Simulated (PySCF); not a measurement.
```xyz
9

O    -1.5406   -0.3962    0.2185
C    -0.5103    0.4539   -0.1757
C     0.8199   -0.2610   -0.1725
F     1.8040    0.5888   -0.5273
F     1.0729   -0.6992    1.0899
H    -1.3430   -0.6942    1.1141
H    -0.7232    0.8023   -1.1975
H    -0.4033    1.3502    0.4678
H     0.8373   -1.1385   -0.8425
```

Geometry: PBE0-D3(BJ)/def2-SVP.

Theory: PBE0/pcSseg-1, SCF density, gas phase, non-relativistic (PySCF 2.14.0).

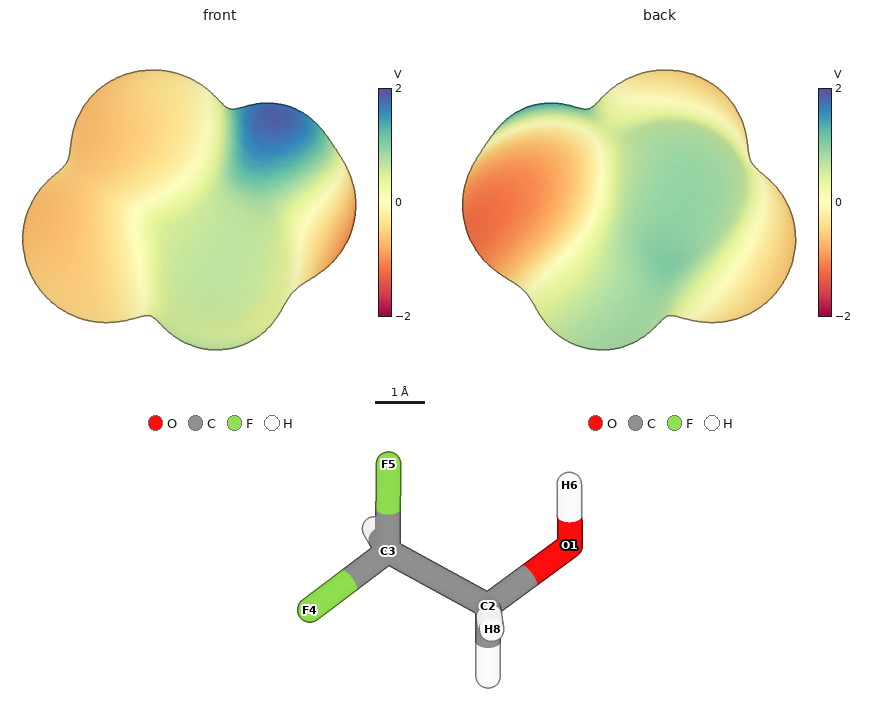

C₂H₄F₂O (SMILES OCC(F)F). The electrostatic potential painted on the density surface at 0.001 e/bohr³, seen from the front and from behind; the colour scale runs from red (negative) to blue (positive). The bare structure is drawn below in the same view.

### Describe the electrostatic potential map.

The most negative region (about −1.2 V) lies over O1, the most positive (about +1.8 V) over H6. O1 is a likely acceptor of a hydrogen bond.

### What dipole moment does the calculation give?

Its dipole moment is 0.41 D.

Run time: the PBE0/pcSseg-1 NMR shielding run behind this (9 atoms in its input) took 8.2 s on one thread of Arm Neoverse V2, with a peak memory of 0.5 GiB. The host was shared with other jobs, which can slow a run.
